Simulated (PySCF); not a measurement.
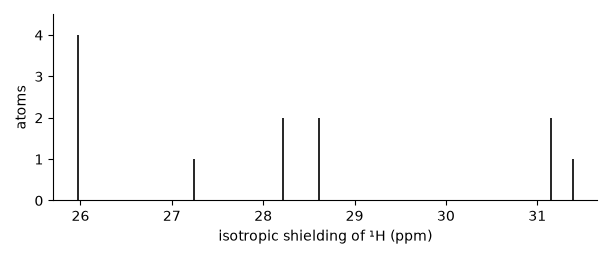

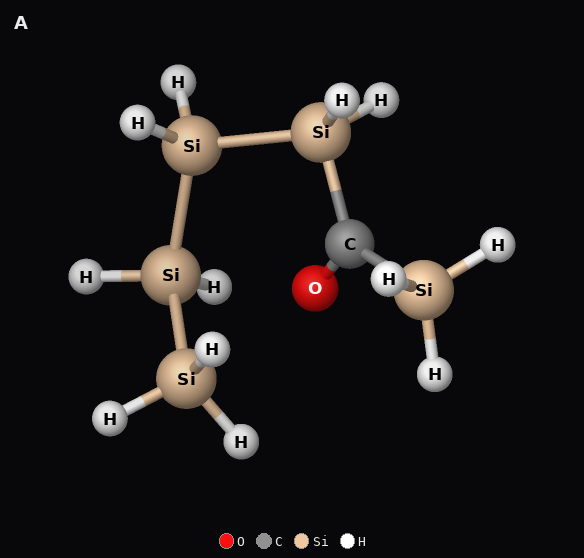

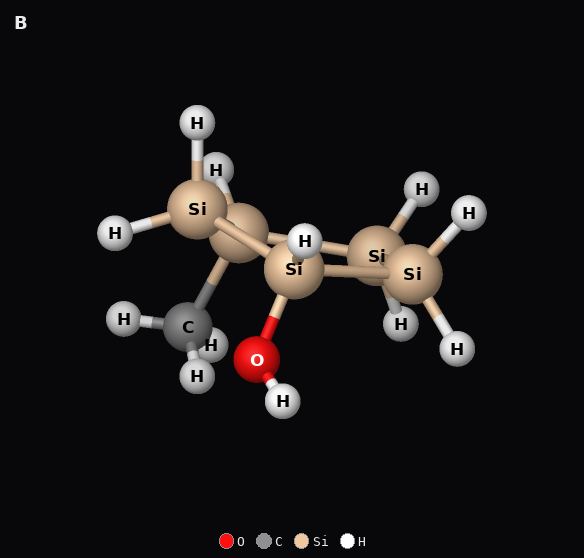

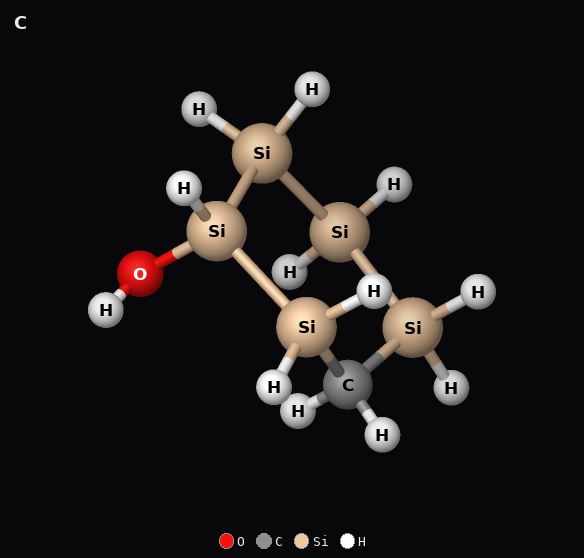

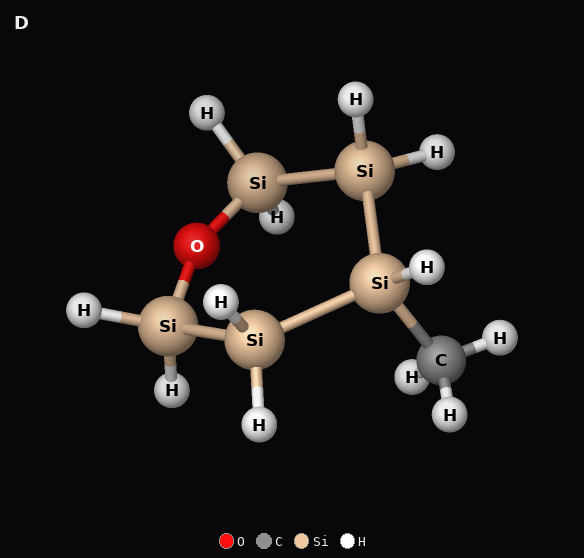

The sticks are computed shieldings of one of the molecules, for one fixed geometry (GFN2-xTB) with near-equal lines merged to their mean. Low shielding means a high chemical shift. Method: GIAO PBE0/pcSseg-1 NMR shielding, non-relativistic, gas phase (PySCF 2.14.0).

### Match the spectrum to a structure.

D, `C[SiH]1[SiH2][SiH2]O[SiH2][SiH2]1`. Its 12 H atoms give lines at 25.97 (4 atoms), 27.24, 28.21 (2 atoms), 28.61 (2 atoms), 31.15 (2 atoms), 31.39 ppm.

The geometry is semi-empirical. Around Si such bond lengths and angles can be off by a tenth of an ångström or more and by several degrees, and values that hang on the shape move with them.

Run times: 3 timed runs behind this (PBE0/pcSseg-1 NMR shielding; inputs of 19 atoms) needed 46 to 67 s of wall time each, on one thread of Arm Neoverse V1. The hosts were shared with other jobs.
